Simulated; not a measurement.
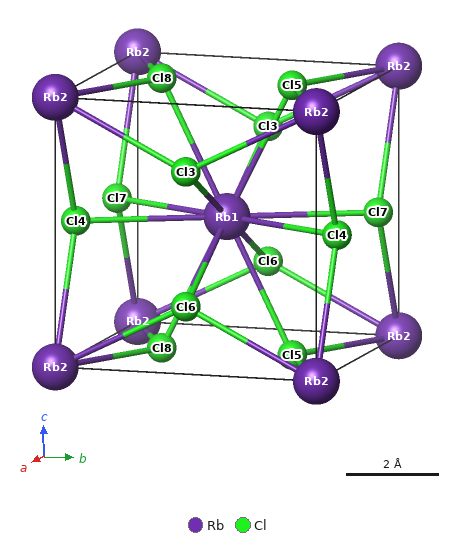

Figure 1. The structure (ball-and-stick view of the cell of the calculation, seen slightly off an axis; atoms are numbered from 1 in the order of the input).

Run report: RbCl$_{3}$, single-point calculation

- system: RbCl$_{3}$ (8 atoms in the cell)
- method: DFT, PBE, plane waves, PAW, no spin polarisation

The structure was made by swapping elements on the sites of another compound; it need not be a known phase. Figures and captions count atoms from 1; the log counts them from 0 in places.

The input
```yaml
crystal:
  lattice:
    - [4.2273921948, 2.4406860216, 3.4524793516]
    - [-4.2273921948, 2.4406860216, 3.4524793516]
    - [0.0, -4.8813720433, 3.4524793516]
  atoms:
    - { symbol: Rb, position: [0.5, 0.5, 0.5] }
    - { symbol: Rb, position: [0.0, 0.0, 0.0] }
    - { symbol: Cl, position: [0.9999317986, 0.5000682014, 0.75] }
    - { symbol: Cl, position: [0.75, 0.9999317986, 0.5000682014] }
    - { symbol: Cl, position: [0.5000682014, 0.75, 0.9999317986] }
    - { symbol: Cl, position: [6.82014e-05, 0.4999317986, 0.25] }
    - { symbol: Cl, position: [0.25, 6.82014e-05, 0.4999317986] }
    - { symbol: Cl, position: [0.4999317986, 0.25, 6.82014e-05] }
basis:
  ecutwfc: 420
kpoints:
  mp_grid: { grid: [6, 6, 6] }
hamiltonian:
  xc: pbe
scf:
  occupations: { method: tetrahedron }
output:
  forces: true
  eigenvalues: true
  stress: true
```

Run on 1 thread of Arm Neoverse V2, 24 GiB of memory available, shared host.

Run as:
```bash
dft run input.yaml --threads 1 --pin off --max-ram 2560MiB --backend cpu --events-out ev --progress --plain --runs-dir out
```

The program's output
```
Warning: output.forces, output.stress, relax.cell or npt_langevin: where a Kohn–Sham band that disperses or a degenerate level is filled in part under the method tetrahedron, the forces or the stress that this run publishes need not agree with its energy (scf.occupations.method in the input reference, under Limitations); prefer a smearing scheme for the forces or the stress
Engine: dft, aarch64-unknown-linux-gnu
Pseudopotentials: kind: paw
Pseudopotential: Rb, paw, valence charge 9, recommended cutoff 420 eV (normal), Rb.paw
Pseudopotential: Cl, paw, valence charge 7, recommended cutoff 420 eV (normal), Cl.paw
Functional definition: PBE
  parameter kappa = 0.804
  parameter beta = 0.06672455060314922
  exchange = pbe_x(kappa = kappa, mu = beta*pi^2/3)
  correlation = pbe_c(beta = beta)
Crystal: 8 atoms, lattice volume = 213.731 Å³
Basis set: ecut = 420 eV, 4139 PW (Γ), exchange–correlation on 80×80×80 points (8 copies of the dense FFT grid, shifted against one another)
Bands: 38, of which v1, the nominal top of the filled ones, is band 30 counted from 1 (29 counted from 0)
Symmetry: 12 space group operations
Space group: R-3c (ITA 167), of the structure as read, at distance tolerance 6.0e-5 Å
k-points: 32 of 216
Non-local potential: Rb, projectors of the file, l = 0: 3, l = 1: 2, l = 2: 2
Non-local potential: Cl, projectors of the file, l = 0: 2, l = 1: 2, l = 2: 2
PAW form: soft (Blöchl's): semilocal exchange-correlation on the pseudo side does not see the compensation charge
PAW one-centre angular grid: Rb, 110 points (default); XC on 64 Gauss nodes
PAW one-centre angular grid: Cl, 110 points (default); XC on 64 Gauss nodes
Initial density: superposition of atomic densities (neutral atoms: chi_scale 0, normalization atom), corrected by the library's trained network
Initial wavefunctions: pseudopotential atomic-orbital guess
Functional: x = pbe(κ = 0.804, μ = 0.2195149727645171), c = pbe(β = 0.06672455060314922)
SCF iter   1: F=—  HF=-13017.045087 eV  |F-HF|=—  |Δ(HF+E_count)|=         —  Δρ=3.91e-3  dr2=2.08e-2  ethr=1.77e-3  ⟨swp⟩=11.5  Hψ=6600  notcnv=0  defer=1
preconditioner: auto → Kerker (q_TF=auto, 2.208 Å⁻¹)  [metal: no gap  n_scr=32 (ndim 8)  ℏωp=19.0 eV  f_vac=0.000]
SCF iter   2: F=—  HF=-13017.043969 eV  |F-HF|=—  |Δ(HF+E_count)|=   1.12e-3  Δρ=1.40e-3  dr2=3.31e-3  ethr=3.46e-5  ⟨swp⟩=3.0  Hψ=2256  notcnv=0  defer=66
SCF iter   3: F=—  HF=-13017.044426 eV  |F-HF|=—  |Δ(HF+E_count)|=   4.57e-4  Δρ=2.40e-4  dr2=1.50e-4  ethr=5.52e-6  ⟨swp⟩=3.1  Hψ=2164  notcnv=0  defer=67
SCF iter   4: F=—  HF=-13017.044617 eV  |F-HF|=—  |Δ(HF+E_count)|=   1.90e-4  Δρ=8.25e-5  dr2=1.17e-5  ethr=2.50e-7  ⟨swp⟩=3.1  Hψ=2361  notcnv=0  defer=67
SCF iter   5: F=—  HF=-13017.044712 eV  |F-HF|=—  |Δ(HF+E_count)|=   9.55e-5  Δρ=3.11e-5  dr2=1.76e-6  ethr=1.96e-8  ⟨swp⟩=2.3  Hψ=1863  notcnv=0  defer=67
SCF iter   6: F=—  HF=-13017.044706 eV  |F-HF|=—  |Δ(HF+E_count)|=   6.51e-6  Δρ=6.50e-6  dr2=1.01e-7  ethr=2.94e-9  ⟨swp⟩=3.1  Hψ=2341  notcnv=0  defer=67
SCF iter   7: F=-13017.044707 eV  HF=-13017.044707 eV  |F-HF|=2.70e-9  |Δ(HF+E_count)|=   1.40e-6  Δρ=1.63e-6  dr2=1.06e-8  ethr=1.67e-10  ⟨swp⟩=7.5  Hψ=4978  notcnv=0
SCF 1 converged in 7 iterations: F = -13017.044707 eV  dr2 = 1.06e-8
  greatest PAW one-centre occupation: 0.973 electrons in one spin orbital (limit 2), on the Rb atom at site 1 (counted from 0), in its partial waves of l = 0
```

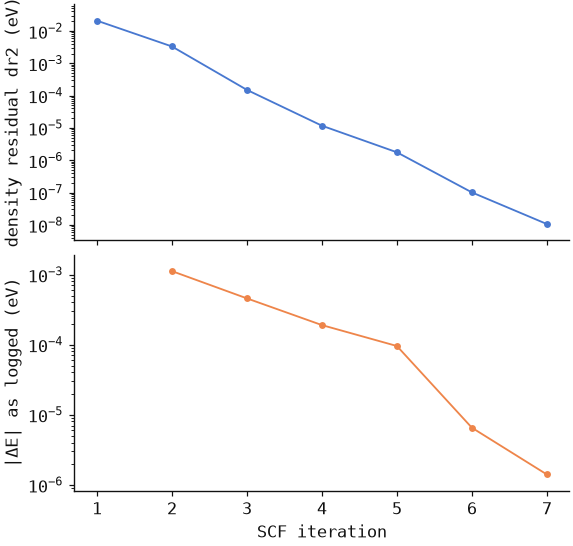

Figure 2. Convergence of the self-consistent field: density residual dr2 and size of the energy change against the SCF iteration. The residual falls at every step.

```
SCF converged after 7 iterations
Stability not checked: this state was not tested for a lower state beside it, because cold or Methfessel-Paxton smearing, or corrected tetrahedra, fill the levels in a way that the test cannot read (fill_not_monotonic; see scf.lower_state_search)
Free energy (F): -13017.044707 eV
Harris-Foulkes:  -13017.044707 eV  (|F-HF|=2.70e-9)
Internal energy: -13017.041763 eV  (E = F + TS)
E sigma→0 (E₀):  -13017.044707 eV
Entropy (-TS):   -0.002944 eV (-0.368 meV/atom)
Fermi energy:    1.867253 eV
--- Per-component energies (eV) ---
  E_band       = -259.227717
  E_kinetic    = 1341.709407
  E_local      = -2220.885030  (includes V_loc(G=0)·N_el)
  E_nonlocal   = 517.870727
  E_hartree    = 576.897684
  E_xc         = -898.661404
  E_vxc        = -998.749371  (∫ρ·V_xc dr)
  E_paw        = -9189.686693  (= ΣΔE_a)
  E_vpaw       = -52.970071  (= ΣTr[D̂ρ^β])
  E_aug_tail   = 0.000547  (compensation charges beyond the density's cutoff)
  E_ewald      = -3144.287001
  E_smearing   = -0.002944  (= −TS)
  E_closure    = 0.000000  (closes the sum)
  Σ components = -13017.044707   (vs F -13017.044707, Δ=0.00e0)
--- Forces (eV/Å), atoms counted from 1 ---
  atom   1  Rb     0.00000000     0.00000000    -0.00000000
  atom   2  Rb    -0.00000000    -0.00000000    -0.00000000
  atom   3  Cl     0.00086917     0.00000000    -0.00000000
  atom   4  Cl    -0.00043458     0.00075272     0.00000000
  atom   5  Cl    -0.00043458    -0.00075272    -0.00000000
  atom   6  Cl    -0.00086917    -0.00000000     0.00000000
  atom   7  Cl     0.00043458    -0.00075272    -0.00000000
  atom   8  Cl     0.00043458     0.00075272     0.00000000
  max |Σ_I F_I| component: 4.34e-19 eV/Å
--- Stress (GPa, compression-positive) ---
       -0.128060       0.000000       0.000000
        0.000000      -0.128060       0.000000
        0.000000       0.000000      -0.130496
  P = ⅓ Tr σ = -0.1289 GPa (-1.289 kbar)
--- Band table (eV; the first three rows and the last of 32) ---
  k-point 0: bands = ["-21.5305", "-21.5217", "-11.6749", "-11.2390", "-11.2390", "-10.5799", "-10.5795", "-10.5795", "-5.7476", "-5.7476", "-5.7475", "-5.7001", "-5.7000", "-5.7000", "-1.1028", "-1.1028", "-0.5796", "0.2262", "0.2270", "0.2270", "1.0499", "1.0521", "1.0521", "1.6059", "1.6068", "1.6068", "1.6714", "1.6724", "1.6724", "2.8726", "2.8726", "2.8726", "9.0512", "11.1945", "11.1945", "11.3371", "11.6760", "11.6773"]
  k-point 1: bands = ["-21.5297", "-21.5221", "-11.6487", "-11.2745", "-11.2051", "-10.6332", "-10.5779", "-10.5777", "-5.7498", "-5.7497", "-5.7187", "-5.7069", "-5.7068", "-5.6833", "-1.0676", "-1.0155", "-0.5232", "0.1893", "0.1897", "0.3255", "1.0891", "1.0980", "1.0991", "1.4323", "1.6261", "1.6512", "1.6513", "1.6587", "1.6589", "2.5358", "2.8674", "2.8674", "9.3254", "10.6920", "11.2721", "11.4677", "11.5148", "11.5164"]
  k-point 2: bands = ["-21.5278", "-21.5234", "-11.5769", "-11.3646", "-11.1043", "-10.7731", "-10.5743", "-10.5742", "-5.7584", "-5.7583", "-5.7161", "-5.7161", "-5.6618", "-5.6484", "-0.9992", "-0.9693", "-0.0662", "0.1259", "0.1261", "0.5136", "1.0581", "1.1805", "1.1811", "1.1949", "1.5042", "1.6187", "1.6191", "1.7208", "1.7570", "1.7574", "2.8568", "2.8569", "9.9655", "10.3748", "11.0605", "11.0615", "11.2171", "11.3664"]
  k-point 31: bands = ["-21.5240", "-21.5240", "-11.0428", "-11.0428", "-11.0422", "-11.0422", "-11.0422", "-11.0422", "-5.6420", "-5.6420", "-5.6420", "-5.6420", "-5.6420", "-5.6420", "0.0266", "0.0266", "0.5861", "0.5861", "0.5861", "0.5861", "0.5875", "0.5875", "1.3385", "1.3385", "1.3395", "1.3395", "1.3395", "1.3395", "1.4720", "1.4720", "1.4720", "1.4720", "11.0361", "11.0361", "11.0361", "11.0361", "11.0371", "11.0371"]
```

Summary

```csv
quantity,value
outcome,converged
space group (tolerance 0.01 Å),Pm-3n (223)
electrons treated,60
free energy,−13017.0447 eV
Fermi energy,1.867 eV
gap on the k-point mesh,none (metallic)
pressure,−0.13 GPa
largest force (length of the vector),0.001 eV/Å
wall time,15 s
peak memory,0.48 GiB
```

Settings chosen away from the usual ones: scf.occupations.width removed; scf.occupations.method set to tetrahedron (from gaussian). The program warns: forces and stress from tetrahedron occupations may miss the slope of the energy.
